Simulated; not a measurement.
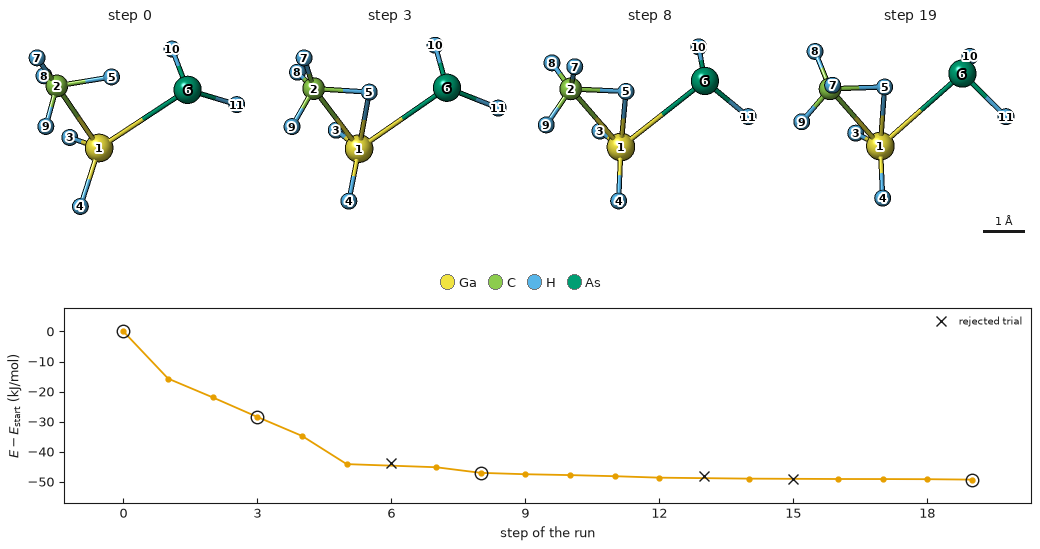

Frames of a constrained relaxation of CH8AsGa, marked on the history of the run. A ball-and-stick model, seen at a tilt.

The reaction that was planned forms Ga1–As6, C2–H5 and breaks Ga1–C2, H5–As6 (atoms numbered from 1 in input order).

These are results of an electronic-structure code, RKS PBE0-D4/def2-SVP, not measurements. Settings: held fixed: the distance between atoms 1 (Ga) and 6 (As), the distance between atoms 2 (C) and 5 (H), the distance between atoms 1 (Ga) and 2 (C), the distance between atoms 5 (H) and 6 (As), counting from 1; force threshold 0.04 eV/Å; at most 150 steps.

What happens along the run?

Over 16 accepted moves (19 points after the start) the energy falls by 49.3 kJ/mol. The largest force component left free by the constraints goes from 0.54 to 0.0075 eV/Å. The line search rejected the trial steps at points 6, 13, 15 of the run, counted from 0. The forces were under the threshold at step 14 (counted from 0), but the run went on from there. The largest move after the best rigid fit is that of H7, 0.88 Å. Largest moves by element: H 0.88 Å, As 0.49 Å, C 0.18 Å, Ga 0.06 Å. Some distances before and after: Ga1–H5 2.352 → 1.809 Å, Ga1–H4 1.612 → 1.555 Å, Ga1–H3 1.608 → 1.554 Å, As6–H10 1.511 → 1.523 Å. Among the angles between lasting bonds that change: Ga1–C2–H7 177.6° → 126.2°, Ga1–C2–H8 74.7° → 117.5°, H3–Ga1–H4 107.5° → 133.2°. Among other motions, groups turn about Ga1–As6 by about 40°. The run took 2.1 min on 8 threads of Intel Xeon @ 2.50GHz (shared host). From step 0 to 3: H5 moves most (0.41 Å), energy −28.4 kJ/mol. From step 3 to 8: H7 moves most (0.36 Å), energy −18.6 kJ/mol. From step 8 to 19: H atoms move most (0.52 Å), energy −2.25 kJ/mol.

```json
{"step": "0", "E − E(0), kJ/mol": "0.00", "largest force component, eV/Å": "0.5443", "note": ""}
{"step": "1", "E − E(0), kJ/mol": "-15.67", "largest force component, eV/Å": "0.3506", "note": ""}
{"step": "2", "E − E(0), kJ/mol": "-21.93", "largest force component, eV/Å": "0.2763", "note": ""}
{"step": "3", "E − E(0), kJ/mol": "-28.43", "largest force component, eV/Å": "0.7006", "note": ""}
{"step": "4", "E − E(0), kJ/mol": "-34.74", "largest force component, eV/Å": "0.9533", "note": ""}
{"step": "5", "E − E(0), kJ/mol": "-44.12", "largest force component, eV/Å": "0.2119", "note": ""}
{"step": "6", "E − E(0), kJ/mol": "-43.78", "largest force component, eV/Å": "0.4468", "note": "rejected"}
{"step": "7", "E − E(0), kJ/mol": "-45.15", "largest force component, eV/Å": "0.1583", "note": ""}
{"step": "8", "E − E(0), kJ/mol": "-47.02", "largest force component, eV/Å": "0.0765", "note": ""}
{"step": "9", "E − E(0), kJ/mol": "-47.48", "largest force component, eV/Å": "0.1164", "note": ""}
{"step": "10", "E − E(0), kJ/mol": "-47.78", "largest force component, eV/Å": "0.1633", "note": ""}
{"step": "11", "E − E(0), kJ/mol": "-48.14", "largest force component, eV/Å": "0.1056", "note": ""}
{"step": "12", "E − E(0), kJ/mol": "-48.63", "largest force component, eV/Å": "0.0451", "note": ""}
{"step": "13", "E − E(0), kJ/mol": "-47.97", "largest force component, eV/Å": "0.4432", "note": "rejected"}
{"step": "14", "E − E(0), kJ/mol": "-48.95", "largest force component, eV/Å": "0.0158", "note": ""}
{"step": "15", "E − E(0), kJ/mol": "-48.93", "largest force component, eV/Å": "0.2054", "note": "rejected"}
{"step": "16", "E − E(0), kJ/mol": "-49.07", "largest force component, eV/Å": "0.0218", "note": ""}
{"step": "17", "E − E(0), kJ/mol": "-49.09", "largest force component, eV/Å": "0.0738", "note": ""}
{"step": "18", "E − E(0), kJ/mol": "-49.13", "largest force component, eV/Å": "0.1156", "note": ""}
{"step": "19", "E − E(0), kJ/mol": "-49.28", "largest force component, eV/Å": "0.0075", "note": ""}
```
